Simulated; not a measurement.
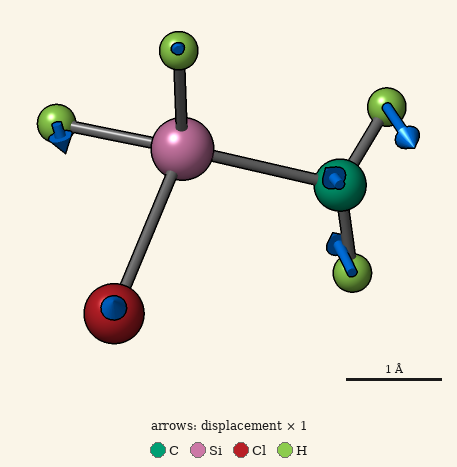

A relaxation of CH4ClSi (charge −1). The starting structure is drawn; blue arrows show the displacements, at their true length. The two geometries are superimposed by the best rigid fit.

Style: ball-and-stick. Shown at a tilt.

Method: RKS PBE0-D4/def2-TZVPD.

Input file:
```yaml
crystal:
  periodic: [false, false, false]
  atoms:
    - {symbol: C, position_ang: [-0.828490, 0.030210, -0.897910]}
    - {symbol: Si, position_ang: [0.430030, 0.152480, 0.368980]}
    - {symbol: Cl, position_ang: [1.188770, -1.845060, 0.692240]}
    - {symbol: H, position_ang: [-1.627520, -0.697450, -0.729670]}
    - {symbol: H, position_ang: [-1.272570, 0.992300, -1.177620]}
    - {symbol: H, position_ang: [0.449660, 0.512950, 1.835940]}
    - {symbol: H, position_ang: [1.660130, 0.854570, -0.091960]}
basis:
  gaussian: {orbitals: def2-TZVPD}
total_charge: -1
hamiltonian: {xc: pbe0, dispersion: d4}
relax: {f_tol: 0.005, max_steps: 200}
```

Run as
```bash
dft run in.yaml --threads 2 --pin off --events-out ev --progress --plain --max-ram 4352MiB
```

**What did the optimiser do to the structure, and how much energy did it gain?**

The largest move after the best rigid fit is that of H5, 0.90 Å. By element the largest moves are H 0.90 Å, Cl 0.44 Å, C 0.40 Å, Si 0.06 Å. Some distances before and after: Si2–Cl3 2.161 → 2.252 Å, C1–Si2 1.790 → 1.741 Å, Si2–H6 1.511 → 1.497 Å, Si2–H7 1.489 → 1.497 Å. Bond angles that change, for instance: C1–Si2–H6 135.5° → 114.8°, C1–Si2–Cl3 106.8° → 123.7°, H6–Si2–H7 100.2° → 109.1°. Over 8 accepted moves (9 points after the start) the energy falls by 0.391 eV. The largest force component goes from 0.78 to 0.0025 eV/Å. The line search rejected the trial step at point 6 of the run, counted from 0. The run took 35 s on 2 threads of Arm Neoverse V1, with other jobs on the host.
